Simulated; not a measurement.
**Geometry relaxation of Li2HfO3 (part 1 of 3)**

System: Li2HfO3 (6 atoms in the cell).
Method: DFT, PBEsol, plane waves, PAW, no spin polarisation.

The structure was built on a prototype by a generator; it need not be a known phase. Figures and captions count atoms from 1; the log counts them from 0 in places.

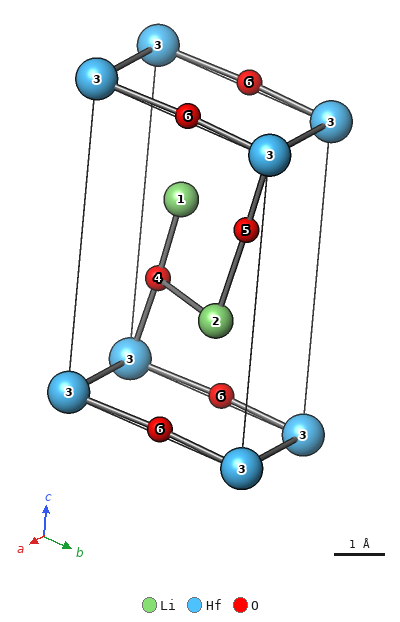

**Figure 1.** The input geometry (ball-and-stick view of the cell of the calculation, set on other vectors, seen slightly off an axis; atoms are numbered from 1 in the order of the input).

The input
```yaml
crystal:
  lattice:
    - [-1.6151764796, 2.0071314729, 5.9510516967]
    - [1.5127189545, -1.9643731326, 5.9099971054]
    - [1.6558247073, 1.9964722609, -5.9368569243]
  atoms:
    - { symbol: Li, position: [0.6876825971, 0.6895278911, 0.0027210457] }
    - { symbol: Li, position: [0.3227126591, 0.2970162987, -0.0161799442] }
    - { symbol: Hf, position: [-0.0115053701, 0.0063609235, 0.007330531] }
    - { symbol: O, position: [0.8183507525, 0.8608565456, 0.0081528924] }
    - { symbol: O, position: [0.1407685333, 0.1175271994, -0.0248266975] }
    - { symbol: O, position: [0.4627962289, -0.0025789327, 0.4823672896] }
kpoints:
  mp_grid: { grid: [8, 8, 8] }
hamiltonian:
  xc: pbesol
scf:
  occupations: { method: fermi_dirac, width: 0.05 }
relax:
  f_tol: 0.01
  cell: {}
  max_steps: 120
```

Machine: 2 threads of Arm Neoverse V1, 24 GiB of memory available, shared host.

Command:
```bash
dft run input.yaml --threads 2 --pin off --max-ram 2211MiB --backend cpu --events-out ev --progress --plain --runs-dir out
```

Output
```
basis.fft_grid_basis auto: the FFT boxes are laid along the combinations [[1, 0, 1], [0, 1, 1], [0, -1, 0]] of the cell's own vectors, 4.004, 3.169 and 6.409 Å long. The dense box has 27×24×45 points. Along the cell's own vectors, as sized, it would have 45×45×45, 3.12 times as many. basis.fft_grid_basis: typed keeps the cell's own vectors: state it where this run's energies or levels are differenced outside the engine with another run's, or held beside a run that keeps those vectors.
Engine: dft, aarch64-unknown-linux-gnu
Pseudopotentials: kind: paw
Pseudopotential: Li, paw, valence charge 3, recommended cutoff 420 eV (normal), Li.paw
Pseudopotential: Hf, paw, valence charge 26, recommended cutoff 420 eV (normal), Hf.paw
Pseudopotential: O, paw, valence charge 6, recommended cutoff 420 eV (normal), O.paw
Functional definition: PBEsol
  exchange = pbesol_x
  correlation = pbesol_c
Crystal: 6 atoms, lattice volume = 75.218 Å³
Basis set: ecut = 420 eV, 1483 PW (Γ), FFT grids on a1+a3, a2+a3, −a2, exchange–correlation on 54×48×90 points (8 copies of the dense FFT grid, shifted against one another)
Bands: 31, of which v1, the nominal top of the filled ones, is band 25 counted from 1 (24 counted from 0)
Symmetry: 1 space group operations
Space group: P1 (ITA 1), of the structure as read, at distance tolerance 4.2e-5 Å
k-points: 260 of 512 (time reversal used)
Non-local potential: Li, projectors of the file, l = 0: 3, l = 1: 2, l = 2: 1
Non-local potential: Hf, projectors of the file, l = 0: 3, l = 1: 2, l = 2: 2, l = 3: 3
Non-local potential: O, projectors of the file, l = 0: 2, l = 1: 2, l = 2: 1
PAW form: soft (Blöchl's): semilocal exchange-correlation on the pseudo side does not see the compensation charge
PAW frozen core: Hf, regenerated for the run's functional, and the local potential with it (the file was generated under x = pbe(κ = 0.804, μ = 0.2195149727645171), c = pbe(β = 0.06672455060314922))
PAW frozen core: O, regenerated for the run's functional, and the local potential with it (the file was generated under x = pbe(κ = 0.804, μ = 0.2195149727645171), c = pbe(β = 0.06672455060314922))
PAW one-centre angular grid: Li, 110 points (default); XC on 64 Gauss nodes
PAW one-centre angular grid: Hf, 590 points (default); XC on 64 Gauss nodes
PAW one-centre angular grid: O, 110 points (default); XC on 64 Gauss nodes
Initial density: superposition of atomic densities (neutral atoms: chi_scale 0, normalization atom), corrected by the library's trained network
Initial wavefunctions: pseudopotential atomic-orbital guess
Functional: x = pbesol(κ = 0.804, μ = 0.12345679012345678), c = pbesol(β = 0.046)
SCF iter   1: F=—  HF=-17689.928257 eV  |F-HF|=—  |Δ(HF+E_count)|=         —  Δρ=2.46e-2  dr2=7.26e-1  ethr=1.77e-3  ⟨swp⟩=5.9  Hψ=30322  notcnv=0  defer=92
preconditioner: auto → LDOS  [metal: Δε(μ)=0.001 eV  Ē_g=12.953 eV  σ=0.050 eV  W_gap=0.00  n_scr=20 (ndim 8)  ℏωp=26.4 eV  f_vac=0.072  D(μ)=5.66/eV (n_scr^D=56)  β→1.0]
SCF iter   2: F=—  HF=-17689.843281 eV  |F-HF|=—  |Δ(HF+E_count)|=   8.50e-2  Δρ=1.09e-2  dr2=5.86e-2  ethr=1.45e-3  ⟨swp⟩=2.0  Hψ=11386  notcnv=0  defer=315
SCF iter   3: F=—  HF=-17689.856007 eV  |F-HF|=—  |Δ(HF+E_count)|=   1.27e-2  Δρ=7.81e-3  dr2=4.82e-2  ethr=1.17e-4  ⟨swp⟩=2.1  Hψ=15510  notcnv=0  defer=315
SCF iter   4: F=—  HF=-17689.834148 eV  |F-HF|=—  |Δ(HF+E_count)|=   2.19e-2  Δρ=4.25e-3  dr2=1.90e-2  ethr=9.63e-5  ⟨swp⟩=2.0  Hψ=15487  notcnv=0  defer=315
SCF iter   5: F=—  HF=-17689.831747 eV  |F-HF|=—  |Δ(HF+E_count)|=   2.40e-3  Δρ=2.26e-3  dr2=4.80e-3  ethr=3.80e-5  ⟨swp⟩=2.0  Hψ=9562  notcnv=0  defer=315
SCF iter   6: F=—  HF=-17689.831292 eV  |F-HF|=—  |Δ(HF+E_count)|=   4.55e-4  Δρ=9.98e-4  dr2=7.81e-4  ethr=9.59e-6  ⟨swp⟩=2.0  Hψ=9125  notcnv=0  defer=315
SCF iter   7: F=—  HF=-17689.831235 eV  |F-HF|=—  |Δ(HF+E_count)|=   5.73e-5  Δρ=5.88e-4  dr2=3.85e-4  ethr=1.56e-6  ⟨swp⟩=2.3  Hψ=13226  notcnv=0  defer=315
SCF iter   8: F=—  HF=-17689.831199 eV  |F-HF|=—  |Δ(HF+E_count)|=   3.61e-5  Δρ=4.43e-4  dr2=1.68e-4  ethr=7.70e-7  ⟨swp⟩=2.7  Hψ=12095  notcnv=0  defer=315
SCF iter   9: F=—  HF=-17689.831176 eV  |F-HF|=—  |Δ(HF+E_count)|=   2.27e-5  Δρ=1.52e-4  dr2=2.13e-5  ethr=3.36e-7  ⟨swp⟩=2.3  Hψ=10128  notcnv=0  defer=315
SCF iter  10: F=—  HF=-17689.831123 eV  |F-HF|=—  |Δ(HF+E_count)|=   5.27e-5  Δρ=3.78e-5  dr2=9.92e-7  ethr=4.26e-8  ⟨swp⟩=2.2  Hψ=10922  notcnv=0  defer=315
SCF iter  11: F=—  HF=-17689.831123 eV  |F-HF|=—  |Δ(HF+E_count)|=   2.84e-8  Δρ=1.52e-5  dr2=1.68e-7  ethr=1.98e-9  ⟨swp⟩=2.0  Hψ=12493  notcnv=0  defer=315
SCF iter  12: F=-17689.831123 eV  HF=-17689.831123 eV  |F-HF|=1.13e-8  |Δ(HF+E_count)|=   3.55e-8  Δρ=5.78e-6  dr2=2.39e-8  ethr=2.00e-10  ⟨swp⟩=4.0  Hψ=28040  notcnv=0
SCF 1 converged in 12 iterations: F = -17689.831123 eV  dr2 = 2.39e-8
  greatest PAW one-centre occupation: 1.000 electrons in one spin orbital (limit 2), on the Li atom at site 0 (counted from 0), in its partial waves of l = 0
relax step   1: F+E_penalty+E_count = -17689.83112330 eV  Δ(F+E_penalty+E_count) = +0.000e0 eV  max|allowed force component| = 8.131e0 eV/Å  Δτ_max = 0.0000 Å  P = +15.575 GPa  Ω = 75.218 Å³  (12 SCF iters, dr2 threshold 1.00e-7 eV, accepted)
Crystal: 6 atoms, lattice volume = 75.534 Å³
Basis set: ecut = 420 eV, 1495 PW (Γ), FFT grids on a1+a3, a2+a3, −a2, exchange–correlation on 54×48×90 points (8 copies of the dense FFT grid, shifted against one another)
Initial density: handed on by an earlier stage of this run
Initial wavefunctions: those handed on with the density
iter 1 solved again at ethr=1.89e-3 eV; its pass at ethr=3.10e-3 eV (dr2=9.47e-1 eV) is discarded
SCF iter   1: F=—  HF=-17691.033330 eV  |F-HF|=—  |Δ(HF+E_count)|=         —  Δρ=3.55e-2  dr2=9.48e-1  ethr=1.89e-3  ⟨swp⟩=1.2  Hψ=47448  notcnv=0
preconditioner: auto → LDOS  [metal: Δε(μ)=0.002 eV  Ē_g=12.702 eV  σ=0.050 eV  W_gap=0.01  n_scr=22 (ndim 8)  ℏωp=26.3 eV  f_vac=0.053  D(μ)=3.91/eV (n_scr^D=32)  β→1.0]
SCF iter   2: F=—  HF=-17690.955975 eV  |F-HF|=—  |Δ(HF+E_count)|=   7.74e-2  Δρ=1.84e-2  dr2=1.90e-1  ethr=1.89e-3  ⟨swp⟩=3.1  Hψ=16843  notcnv=0  defer=1
SCF iter   3: F=—  HF=-17690.914405 eV  |F-HF|=—  |Δ(HF+E_count)|=   4.16e-2  Δρ=8.24e-3  dr2=6.04e-2  ethr=3.81e-4  ⟨swp⟩=3.0  Hψ=18008  notcnv=0  defer=362
SCF iter   4: F=—  HF=-17690.906556 eV  |F-HF|=—  |Δ(HF+E_count)|=   7.85e-3  Δρ=6.30e-3  dr2=4.47e-2  ethr=1.21e-4  ⟨swp⟩=3.0  Hψ=15558  notcnv=0  defer=362
SCF iter   5: F=—  HF=-17690.902455 eV  |F-HF|=—  |Δ(HF+E_count)|=   4.10e-3  Δρ=3.26e-3  dr2=1.10e-2  ethr=8.93e-5  ⟨swp⟩=3.0  Hψ=12897  notcnv=0  defer=362
SCF iter   6: F=—  HF=-17690.901017 eV  |F-HF|=—  |Δ(HF+E_count)|=   1.44e-3  Δρ=1.18e-3  dr2=1.29e-3  ethr=2.21e-5  ⟨swp⟩=2.0  Hψ=10878  notcnv=0  defer=362
SCF iter   7: F=—  HF=-17690.900874 eV  |F-HF|=—  |Δ(HF+E_count)|=   1.42e-4  Δρ=3.48e-4  dr2=7.16e-5  ethr=2.57e-6  ⟨swp⟩=2.0  Hψ=11856  notcnv=0  defer=362
SCF iter   8: F=—  HF=-17690.900870 eV  |F-HF|=—  |Δ(HF+E_count)|=   4.57e-6  Δρ=1.40e-4  dr2=1.15e-5  ethr=1.43e-7  ⟨swp⟩=2.0  Hψ=13187  notcnv=0  defer=362
SCF iter   9: F=—  HF=-17690.900872 eV  |F-HF|=—  |Δ(HF+E_count)|=   2.41e-6  Δρ=4.18e-5  dr2=1.28e-6  ethr=2.29e-8  ⟨swp⟩=2.1  Hψ=13351  notcnv=0  defer=362
SCF iter  10: F=-17690.900872 eV  HF=-17690.900872 eV  |F-HF|=3.56e-7  |Δ(HF+E_count)|=   9.22e-8  Δρ=2.14e-5  dr2=4.32e-7  ethr=1.20e-9  ⟨swp⟩=4.8  Hψ=30367  notcnv=0
SCF 2 converged in 10 iterations: F = -17690.900872 eV  dr2 = 4.32e-7
relax step   2: F+E_penalty+E_count = -17690.90087195 eV  Δ(F+E_penalty+E_count) = -1.070e0 eV  max|allowed force component| = 1.185e0 eV/Å  Δτ_max = 0.1936 Å  P = +0.663 GPa  Ω = 75.534 Å³  energy of the carried Pulay correction = -1.150e-3 eV  (10 SCF iters, dr2 threshold 6.00e-7 eV, accepted)
[... from here on the SCF iterations and repeated set-up lines of each step are left out, up to the last step ...]
SCF 3 converged in 8 iterations: F = -17691.479021 eV  dr2 = 3.92e-7
relax step   3: F+E_penalty+E_count = -17691.47902090 eV  Δ(F+E_penalty+E_count) = -5.781e-1 eV  max|allowed force component| = 1.694e0 eV/Å  Δτ_max = 0.2000 Å  P = -5.210 GPa  Ω = 75.156 Å³  energy of the carried Pulay correction = +2.274e-4 eV  (8 SCF iters, dr2 threshold 6.00e-7 eV, accepted)
SCF 4 converged in 9 iterations: F = -17692.053706 eV  dr2 = 2.83e-7
relax step   4: F+E_penalty+E_count = -17692.05370566 eV  Δ(F+E_penalty+E_count) = -5.747e-1 eV  max|allowed force component| = 3.241e0 eV/Å  Δτ_max = 0.1637 Å  P = -9.096 GPa  Ω = 74.184 Å³  energy of the carried Pulay correction = +3.801e-3 eV  (9 SCF iters, dr2 threshold 6.00e-7 eV, accepted)
SCF 5 converged in 9 iterations: F = -17693.088626 eV  dr2 = 1.94e-7
relax step   5: F+E_penalty+E_count = -17693.08862624 eV  Δ(F+E_penalty+E_count) = -1.035e0 eV  max|allowed force component| = 3.471e0 eV/Å  Δτ_max = 0.1941 Å  P = -8.757 GPa  Ω = 72.499 Å³  energy of the carried Pulay correction = +1.011e-2 eV  (9 SCF iters, dr2 threshold 6.00e-7 eV, accepted)
SCF 6 converged in 9 iterations: F = -17693.795912 eV  dr2 = 3.25e-7
relax step   6: F+E_penalty+E_count = -17693.79591237 eV  Δ(F+E_penalty+E_count) = -7.073e-1 eV  max|allowed force component| = 1.608e0 eV/Å  Δτ_max = 0.1948 Å  P = -1.790 GPa  Ω = 70.422 Å³  energy of the carried Pulay correction = +1.809e-2 eV  (9 SCF iters, dr2 threshold 6.00e-7 eV, accepted)
SCF 7 converged in 9 iterations: F = -17694.427664 eV  dr2 = 3.45e-7
relax step   7: F+E_penalty+E_count = -17694.42766386 eV  Δ(F+E_penalty+E_count) = -6.318e-1 eV  max|allowed force component| = 1.046e0 eV/Å  Δτ_max = 0.2000 Å  P = +2.862 GPa  Ω = 69.652 Å³  energy of the carried Pulay correction = +2.111e-2 eV  (9 SCF iters, dr2 threshold 6.00e-7 eV, accepted)
SCF 8 converged in 9 iterations: F = -17694.759292 eV  dr2 = 1.75e-7
relax step   8: F+E_penalty+E_count = -17694.75929215 eV  Δ(F+E_penalty+E_count) = -3.316e-1 eV  max|allowed force component| = 1.815e0 eV/Å  Δτ_max = 0.1931 Å  P = +2.081 GPa  Ω = 68.890 Å³  energy of the carried Pulay correction = +2.412e-2 eV  (9 SCF iters, dr2 threshold 6.00e-7 eV, accepted)
SCF 9 converged in 9 iterations: F = -17694.971717 eV  dr2 = 1.44e-7
relax step   9: F+E_penalty+E_count = -17694.97171660 eV  Δ(F+E_penalty+E_count) = -2.124e-1 eV  max|allowed force component| = 1.592e0 eV/Å  Δτ_max = 0.1976 Å  P = -2.867 GPa  Ω = 68.843 Å³  energy of the carried Pulay correction = +2.431e-2 eV  (9 SCF iters, dr2 threshold 6.00e-7 eV, accepted)
SCF 10 converged in 9 iterations: F = -17695.383512 eV  dr2 = 1.11e-7
relax step  10: F+E_penalty+E_count = -17695.38351162 eV  Δ(F+E_penalty+E_count) = -4.118e-1 eV  max|allowed force component| = 1.039e0 eV/Å  Δτ_max = 0.2000 Å  P = -3.019 GPa  Ω = 66.640 Å³  energy of the carried Pulay correction = +3.322e-2 eV  (9 SCF iters, dr2 threshold 6.00e-7 eV, accepted)
SCF 11 converged in 8 iterations: F = -17695.743471 eV  dr2 = 5.02e-7
relax step  11: F+E_penalty+E_count = -17695.74347105 eV  Δ(F+E_penalty+E_count) = -3.600e-1 eV  max|allowed force component| = 6.807e-1 eV/Å  Δτ_max = 0.1877 Å  P = +0.358 GPa  Ω = 63.452 Å³  energy of the carried Pulay correction = +4.662e-2 eV  (8 SCF iters, dr2 threshold 6.00e-7 eV, accepted)
SCF 12 converged in 8 iterations: F = -17695.818786 eV  dr2 = 1.42e-7
relax step  12: F+E_penalty+E_count = -17695.81878570 eV  Δ(F+E_penalty+E_count) = -7.531e-2 eV  max|allowed force component| = 4.828e-2 eV/Å  Δτ_max = 0.1313 Å  P = +0.259 GPa  Ω = 62.954 Å³  energy of the carried Pulay correction = +4.877e-2 eV  (8 SCF iters, dr2 threshold 6.00e-7 eV, accepted)
SCF 13 converged in 6 iterations: F = -17695.821080 eV  dr2 = 1.37e-7
relax step  13: F+E_penalty+E_count = -17695.82107969 eV  Δ(F+E_penalty+E_count) = -2.294e-3 eV  max|allowed force component| = 5.305e-2 eV/Å  Δτ_max = 0.0193 Å  P = +0.159 GPa  Ω = 62.904 Å³  energy of the carried Pulay correction = +4.898e-2 eV  (6 SCF iters, dr2 threshold 6.00e-7 eV, accepted)
SCF 14 converged in 8 iterations: F = -17695.822574 eV  dr2 = 1.63e-7
relax step  14: F+E_penalty+E_count = -17695.82257420 eV  Δ(F+E_penalty+E_count) = -1.495e-3 eV  max|allowed force component| = 8.314e-2 eV/Å  Δτ_max = 0.0705 Å  P = -0.324 GPa  Ω = 62.842 Å³  energy of the carried Pulay correction = +4.925e-2 eV  (8 SCF iters, dr2 threshold 3.00e-7 eV, accepted)
SCF 15 converged in 5 iterations: F = -17695.824319 eV  dr2 = 4.27e-7
relax step  15: F+E_penalty+E_count = -17695.82431930 eV  Δ(F+E_penalty+E_count) = -1.745e-3 eV  max|allowed force component| = 3.154e-2 eV/Å  Δτ_max = 0.0136 Å  P = -0.080 GPa  Ω = 62.756 Å³  energy of the carried Pulay correction = +4.963e-2 eV  (5 SCF iters, dr2 threshold 6.00e-7 eV, accepted)
SCF 16 converged in 5 iterations: F = -17695.824527 eV  dr2 = 8.44e-8
relax step  16: F+E_penalty+E_count = -17695.82452664 eV  Δ(F+E_penalty+E_count) = -2.073e-4 eV  max|allowed force component| = 3.121e-2 eV/Å  Δτ_max = 0.0043 Å  P = +0.077 GPa  Ω = 62.740 Å³  energy of the carried Pulay correction = +4.970e-2 eV  (5 SCF iters, dr2 threshold 3.52e-7 eV, accepted)
SCF 17 converged in 4 iterations: F = -17695.824644 eV  dr2 = 1.98e-8
relax step  17: F+E_penalty+E_count = -17695.82464426 eV  Δ(F+E_penalty+E_count) = -1.176e-4 eV  max|allowed force component| = 5.240e-4 eV/Å  Δτ_max = 0.0021 Å  P = -0.003 GPa  Ω = 62.738 Å³  energy of the carried Pulay correction = +4.971e-2 eV  (4 SCF iters, dr2 threshold 1.17e-7 eV, accepted)
SCF 18 converged in 9 iterations: F = -17695.827021 eV  dr2 = 1.09e-12
relax step  18: F+E_penalty+E_count = -17695.82702122 eV  Δ(F+E_penalty+E_count) = -2.377e-3 eV  max|allowed force component| = 1.431e-3 eV/Å  Δτ_max = 0.0000 Å  P = -0.062 GPa  Ω = 62.738 Å³  stress off target by 6.11e-1 GPa  SCF on the basis re-selected at this cell (its energy is not comparable with the rows above)  (9 SCF iters)
SCF 19 converged in 6 iterations: F = -17695.828397 eV  dr2 = 1.58e-7
relax step  19: F+E_penalty+E_count = -17695.82839657 eV  Δ(F+E_penalty+E_count) = -1.375e-3 eV  max|allowed force component| = 4.673e-3 eV/Å  Δτ_max = 0.0292 Å  P = +0.031 GPa  Ω = 62.784 Å³  energy of the carried Pulay correction = -1.759e-4 eV  (6 SCF iters, dr2 threshold 6.00e-7 eV, accepted)
SCF 20 converged in 7 iterations: F = -17695.828309 eV  dr2 = 1.11e-9
relax step  20: F+E_penalty+E_count = -17695.82830912 eV  Δ(F+E_penalty+E_count) = +8.745e-5 eV  max|allowed force component| = 7.621e-4 eV/Å  Δτ_max = 0.0081 Å  P = +0.015 GPa  Ω = 62.823 Å³  energy of the carried Pulay correction = -3.335e-4 eV  (7 SCF iters, dr2 threshold 9.91e-9 eV, accepted)
SCF 21 converged in 6 iterations: F = -17695.829259 eV  dr2 = 1.80e-11
relax step  21: F+E_penalty+E_count = -17695.82925867 eV  Δ(F+E_penalty+E_count) = -9.495e-4 eV  max|allowed force component| = 6.070e-4 eV/Å  Δτ_max = 0.0000 Å  P = +0.040 GPa  Ω = 62.823 Å³  stress off target by 1.66e-1 GPa  SCF on the basis re-selected at this cell (its energy is not comparable with the rows above)  (6 SCF iters)
SCF 22 converged in 6 iterations: F = -17695.829112 eV  dr2 = 5.77e-8
relax step  22: F+E_penalty+E_count = -17695.82911190 eV  Δ(F+E_penalty+E_count) = +1.468e-4 eV  max|allowed force component| = 1.710e-2 eV/Å  Δτ_max = 0.0252 Å  P = -0.020 GPa  Ω = 62.971 Å³  energy of the carried Pulay correction = -6.038e-4 eV  (6 SCF iters, dr2 threshold 6.89e-8 eV, accepted)
SCF 23 converged in 5 iterations: F = -17695.829246 eV  dr2 = 4.64e-9
relax step  23: F+E_penalty+E_count = -17695.82924641 eV  Δ(F+E_penalty+E_count) = -1.345e-4 eV  max|allowed force component| = 1.069e-3 eV/Å  Δτ_max = 0.0015 Å  P = -0.002 GPa  Ω = 62.944 Å³  energy of the carried Pulay correction = -4.925e-4 eV  (5 SCF iters, dr2 threshold 2.76e-8 eV, accepted)
SCF 24 converged in 6 iterations: F = -17695.830036 eV  dr2 = 2.82e-11
relax step  24: F+E_penalty+E_count = -17695.83003601 eV  Δ(F+E_penalty+E_count) = -7.896e-4 eV  max|allowed force component| = 1.030e-3 eV/Å  Δτ_max = 0.0000 Å  P = +0.009 GPa  Ω = 62.944 Å³  stress off target by 9.60e-2 GPa  SCF on the basis re-selected at this cell (its energy is not comparable with the rows above)  (6 SCF iters)
SCF 25 converged in 6 iterations: F = -17695.830061 eV  dr2 = 1.08e-8
```

Timing: the PBEsol relaxation behind this (6 atoms in its input) took 18 min of wall time on 2 threads of Arm Neoverse V1. The machine was shared with other jobs. The program was a development build.
